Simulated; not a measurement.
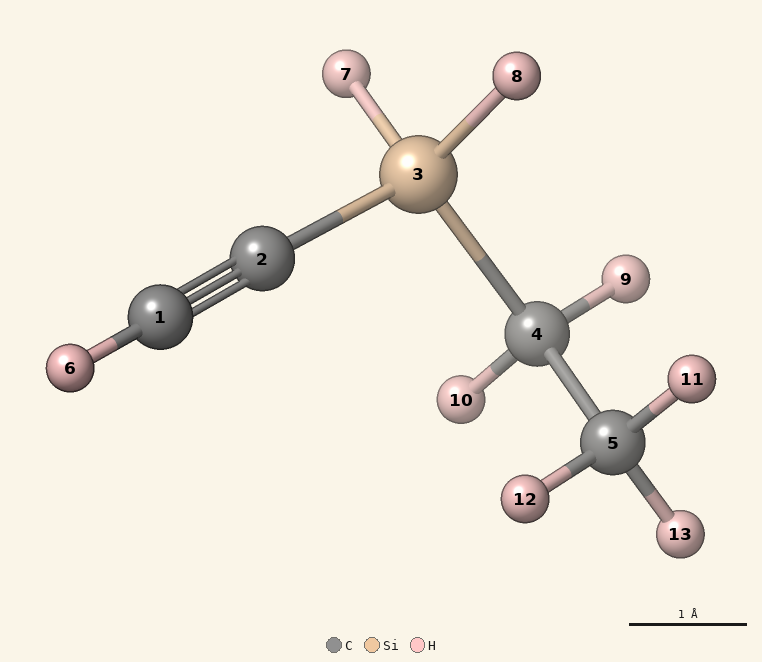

Orthographic view. Distant atoms are faded towards the background colour. The computed structure is the end point of a PBE0-D4/def2-TZVP optimisation. No frequency run is at hand to confirm it as a minimum.

Write a MOL file (V2000) with the atoms in numerical order, bonds sorted by atom number with the orders drawn, and coordinates in the frame of the picture: x right, y up, z towards the viewer, origin at the mean position.

```
C4H8Si
                    3D

 13 12  0  0  0  0  0  0  0  0999 V2000
   -2.5200    0.0100    1.4500 C   0  0  0  0  0  0  0  0  0  0  0  0
   -1.6500    0.5100    0.7900 C   0  0  0  0  0  0  0  0  0  0  0  0
   -0.3100    1.2300   -0.2300 Si  0  0  0  0  0  4  0  0  0  0  0  0
    0.7100   -0.1400   -1.0000 C   0  0  0  0  0  0  0  0  0  0  0  0
    1.3600   -1.0700    0.0200 C   0  0  0  0  0  0  0  0  0  0  0  0
   -3.3000   -0.4300    2.0400 H   0  0  0  0  0  0  0  0  0  0  0  0
   -0.9300    2.0900   -1.2700 H   0  0  0  0  0  0  0  0  0  0  0  0
    0.5300    2.0800    0.6600 H   0  0  0  0  0  0  0  0  0  0  0  0
    1.4700    0.3400   -1.6400 H   0  0  0  0  0  0  0  0  0  0  0  0
    0.0600   -0.7000   -1.6800 H   0  0  0  0  0  0  0  0  0  0  0  0
    2.0300   -0.5200    0.6800 H   0  0  0  0  0  0  0  0  0  0  0  0
    0.6100   -1.5500    0.6500 H   0  0  0  0  0  0  0  0  0  0  0  0
    1.9400   -1.8500   -0.4700 H   0  0  0  0  0  0  0  0  0  0  0  0
  1  2  3  0
  1  6  1  0
  2  3  1  0
  3  4  1  0
  3  7  1  0
  3  8  1  0
  4  5  1  0
  4  9  1  0
  4 10  1  0
  5 11  1  0
  5 12  1  0
  5 13  1  0
M  END
```

Time and hardware: the PBE0-D4/def2-TZVP relaxation behind this (13 atoms in its input) needed 23 s on 4 threads of Arm Neoverse V2. The command was `dft run in.yaml --threads 4 --pin off --events-out ev --progress --plain --max-ram 10444MiB`. The host was shared, so the time is rough. The program was a development build.
